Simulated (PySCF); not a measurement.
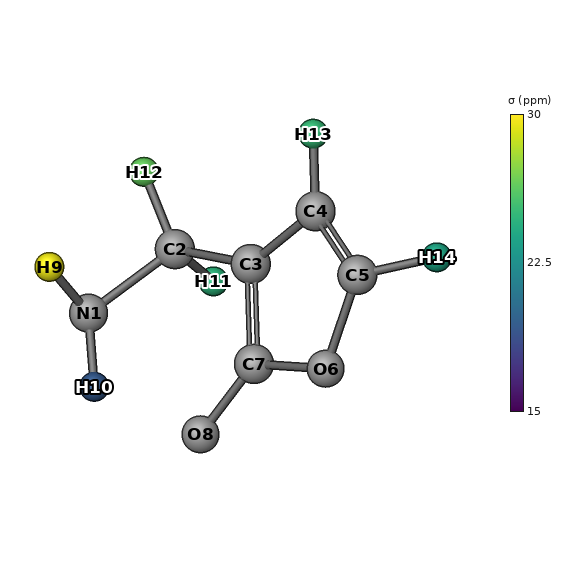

Atoms are coloured by their isotropic NMR shieldings (H only, the others grey). State: charge −1, singlet. Geometry: a distorted geometry made from a computed GFN2-xTB structure, not a minimum. Method: GIAO PBE0/pcSseg-1 NMR shielding, non-relativistic, gas phase (PySCF 2.14.0).

Which H atom is the most shielded (lowest chemical shift)?

H9 (29.54 ppm).

Which H atom is the least shielded (highest chemical shift)?

H10 (19.25 ppm).

How wide is the range of H shifts?

10.29 ppm.

Give the isotropic NMR shieldings of the H atoms atom by atom.

```json
{"atom": "H9", "σ (ppm)": "29.54"}
{"atom": "H10", "σ (ppm)": "19.25"}
{"atom": "H11", "σ (ppm)": "24.75"}
{"atom": "H12", "σ (ppm)": "26.48"}
{"atom": "H13", "σ (ppm)": "25.13"}
{"atom": "H14", "σ (ppm)": "23.87"}
```

Cost: the PBE0/pcSseg-1 NMR shielding run behind this (14 atoms in its input) took 44 s on one thread of Arm Neoverse N1, with a peak memory of 0.7 GiB. The host was shared with other jobs.
